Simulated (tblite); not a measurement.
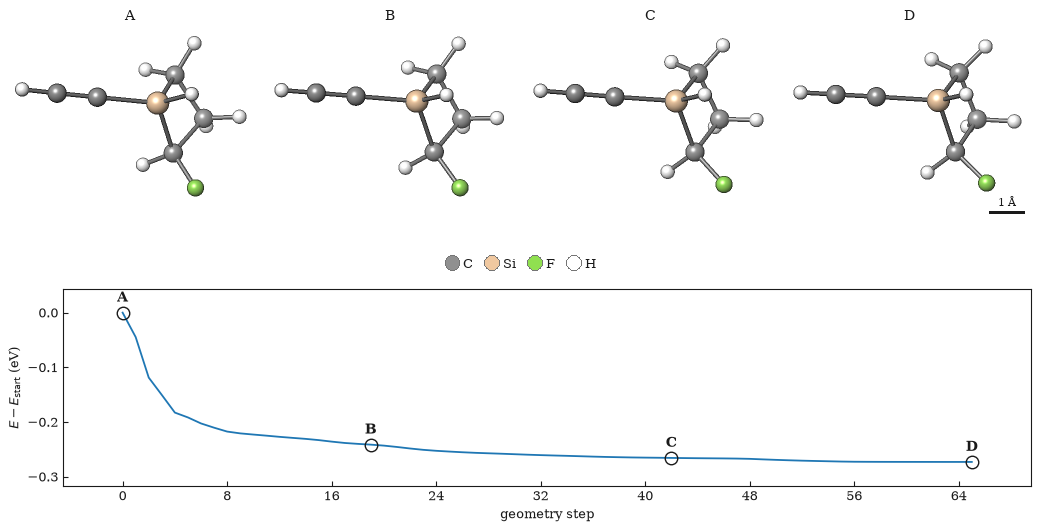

Frames of a relaxation of C₅H₇FSi, marked on the history of the run. The picture is a ball-and-stick view, seen from a free direction.

These are results of GFN2-xTB geometry optimisation, gas phase in tblite, not measurements. 

What happens along the run?

The energy falls by 0.273 eV in 65 geometry steps. An H atom moves most after the best rigid fit: 0.55 Å. Largest moves by element: H 0.55 Å, F 0.36 Å, C 0.22 Å, Si 0.12 Å. Near-neighbour distances that change, for instance: C–F 1.352 → 1.387 Å, C–C 1.568 → 1.537 Å, H–Si 1.490 → 1.460 Å, C–Si 1.889 → 1.917 Å. Among the angles between lasting bonds that change: F–C–H 112.3° → 105.4°, Si–C–H 110.6° → 117.0°, C–Si–H 112.0° → 118.3°. From step 0 to 19: an H atom moves most (0.19 Å), energy −0.241 eV. From step 19 to 42: an H atom moves most (0.24 Å), energy −0.024 eV. From step 42 to 65: an H atom moves most (0.22 Å), energy −0.007 eV.

Time and hardware: the GFN2-xTB geometry optimisation behind this (14 atoms in its input) took 0.39 s of wall time on one thread of Arm Neoverse V1, with a peak memory of 0.18 GiB. The host was shared with other jobs, which can slow a run.
